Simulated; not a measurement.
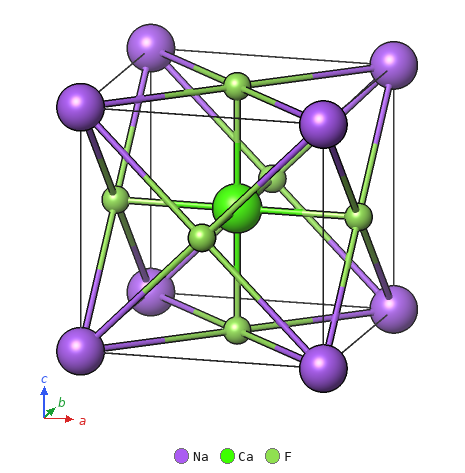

The crystal in a ball-and-stick representation, seen slightly off an axis. The frame is the unit cell; atoms at its boundary are shown with their periodic copies.

NaCaF3, a = 4.402 Å, b = 4.381 Å, c = 4.381 Å, α = 90.00°, β = 90.00°, γ = 90.00°. Strictly the space group is P4/mmm (No. 123, within 0.01 Å). It is a distorted form of a primitive cubic structure, space group Pm-3m (No. 221) within 0.25 Å: cubic perovskite. It goes back to a structure type filled with these elements by a generator (whether the compound takes this form wasn't checked). The cell was then strained or its atoms displaced on purpose. It was run through an electronic-structure code as a DFT input.

This one geometry was computed with an electronic-structure code (DFT, plane waves, PAW) at three levels of theory: HSE06, PBE and r2SCAN. It was relaxed with r2SCAN and then strained.

### Which level gives the highest pressure at this volume, and what does that say about its equilibrium volume?

Highest: PBE (1.5 GPa), which points to the largest equilibrium volume. Lowest, with the smallest volume: r2SCAN (-0.2 GPa). Levels within 0.5 GPa of each other can't be told apart.

### How does the band gap change with the level of theory?

PBE: a gap of 5.09 eV, indirect; r2SCAN: a gap of 5.91 eV, indirect; HSE06: a gap of 7.08 eV, indirect.

### Collect the results in a table.

| level | cutoff (eV) | k-mesh of the run's cell | gap (eV) | pressure (GPa) |
| --- | --- | --- | --- | --- |
| HSE06 | 420 | 4×4×4 | 7.08 | 0.5 |
| PBE | 420 | 6×6×6 | 5.09 | 1.5 |
| r2SCAN | 500 | 6×6×6 | 5.91 | -0.2 |

Gaps are taken on the k-mesh, the band path or extra points of each run.

Wall times with 5 atoms in the input: PBE single point, 1.5 s; r2SCAN single point, 4.3 s; HSE06 single point, 27 s. They ran on 2 threads (processor not recorded). Launch command: `dft run input.yaml --threads 2 --pin off --max-ram 2211MiB --backend cpu --events-out ev --progress --plain --runs-dir out`. Each time covers all that its run computed. The program was a development build.
